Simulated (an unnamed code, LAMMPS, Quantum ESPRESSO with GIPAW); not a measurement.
# What 23Na NMR sees in a model aluminoborosilicate glass

The model is an aluminoborosilicate glass of 41 atoms, Si2Al4B6Ca2Na4O23, relaxed by DFT.

```xyz
41
Lattice="8.0761 -0.0888 0.0682 -0.0888 8.0721 0.3494 0.0682 0.3494 7.5698" Properties=species:S:1:pos:R:3 pbc="T T T"
Si    2.3008    5.1039    1.3538
Si    6.6456    7.6215    7.7607
Al    3.4599    6.8395    3.4655
Al    1.4976    7.9834    0.8066
Al    6.3231    0.2397    3.8965
Al    7.8586    1.9543    5.7976
B     2.9407    2.3982    1.0532
B     2.1410    2.2279    3.6945
B     7.4818    5.0425    1.8198
B     0.7713    7.4925    3.6402
B     4.9166    0.8457    1.4992
B     5.3074    6.0800    5.5467
Ca    8.0296    2.2870    1.5628
Ca    4.9875    3.3226    3.4474
Na    8.4408    5.7582    5.9964
Na    4.1179    0.9848    6.0698
Na    5.6659    3.9949    7.4156
Na    2.3124    3.5258    6.0126
O     2.3268    1.4567    0.0794
O    -0.0183    8.5435    7.2425
O     4.9936    4.8179    5.3379
O     0.8840    2.1613    4.3152
O     7.6397    7.2592    4.3600
O     7.0999    6.2951    1.3736
O     4.8460    7.1248    4.6740
O     2.7892    3.8163    0.4722
O     0.8117    8.0944    2.4063
O     6.3025    1.5224    5.0874
O     6.1391    6.5250    6.6103
O     2.1208    2.4218    2.3082
O     5.5112    0.2535    0.1939
O     3.2841    2.2357    4.4119
O     1.8928    6.9823    4.2817
O     6.6004    4.0636    2.0557
O     3.8203    8.0418    2.3172
O     2.1409    6.4035    0.3486
O     7.9436    3.3232    6.8587
O     6.0662    1.0850    2.3998
O     3.3462    5.2807    2.6110
O     4.3637    2.1953    1.2166
O     0.7611    4.8294    1.9419
```

Atoms are numbered through the whole cell, in this order.

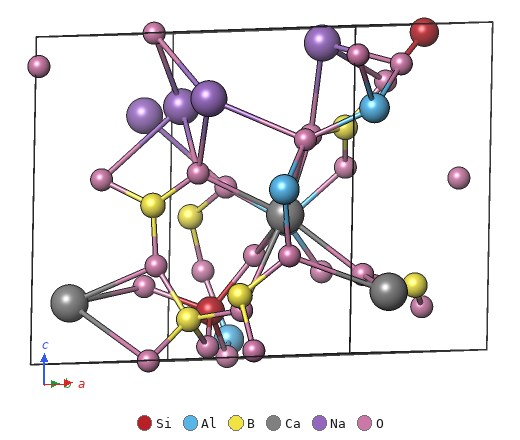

The relaxed model (silicon red, aluminium blue, boron yellow, calcium grey, sodium purple, oxygen pink). Bonds to atoms that aren't drawn are left out. Some periodic images of atoms are drawn too.

```
atom  surroundings  mean bond (Å)
Na15         Na[5]          2.574
Na16         Na[5]          2.434
Na17         Na[6]          2.527
Na18         Na[5]          2.404
```

Q: Estimate the NMR parameters of these atoms (PBE; GIPAW shieldings, PAW field gradients).

Reference lines, from the same functional and files: 23Na: δ = (558.5 − σ) / 1.367, zero at aqueous Na+, fitted to 5 measured sites in Na2S, Na2Si2O5, NaCl, NaF and NaOH, with a scatter of 2.9 ppm (standard error over the points kept). Those crystals were relaxed in atoms and cell by the unnamed code on the PAW set used for this model (soft_1). The σ that goes into the line is σ_iso plus the shape term of a spherical sample, 7.7 ppm here. No line is used for 43Ca: fewer than four measured compounds were at hand. Of the shifts, some of 23Na (fitted from 7.17 to 49.8 ppm) lie beyond the fitted range, where the error can exceed the scatter.

σ_iso holds no macroscopic shape term. C_Q is for 23Na.

```
atom  σ_iso (ppm)  span (ppm)  δ_iso (ppm)  C_Q (MHz)   η_Q
Na15        557.1        31.3         -4.7      -3.50  0.78
Na16        536.3        37.3         10.6      -5.30  0.97
Na17        536.8        33.0         10.2       3.72  0.83
Na18        529.9        36.1         15.3      -5.45  0.54
```

A cell this small, quenched at 50 K/ps, samples local units but gives no reliable shares of them. Strain and the lack of motion tend to raise the couplings of tetrahedral and modifier sites above measured ones. The response used a single k-point, (¼, ¼, ¼). In tests on three oxide cells of about 25 atoms that left errors of 1 to 3.5 ppm on Si and Al, under 1 ppm on B, Li and H and 5 to 12 ppm on O (r.m.s., against a shifted 2×2×2 mesh); other nuclei were not tested. Spans missed by up to 10 ppm on Si and Al and by tens of ppm on O, so none are given for anions. The reference line of 23Na has a scatter of 2.9 ppm.

Wall times in the study that this comes from, which may hold more runs than are used here (PBE, Na4Ca2Al4Si2B6O23, 41 atoms), on shared hosts:

| program | run | k-mesh | cutoff | hardware | wall time |
| --- | --- | --- | --- | --- | --- |
| unnamed code | SCF and fields at the nuclei | 2×2×2 | 420 eV | 4 threads of Arm Neoverse V2 | 23 s |

Each time is that of one step. Some steps read the files of earlier runs, which need not all be listed here.

[Logs are printed without paths, hosts, clocks, repeated set-up lines and the standing remarks that a program may print on its own settings, such as how far it seeks lower states.]

[Hosts, paths, dates, database ids (printed as entryN), source tags and the programs' standing remarks are cut or masked in the printed files.]

[Where a shifted k mesh is named, it is that of the shielding runs; field gradients and relaxations by the unnamed code can have run on the unshifted mesh.]

[This study's Quantum ESPRESSO runs used a patched development version (8.0dev).]
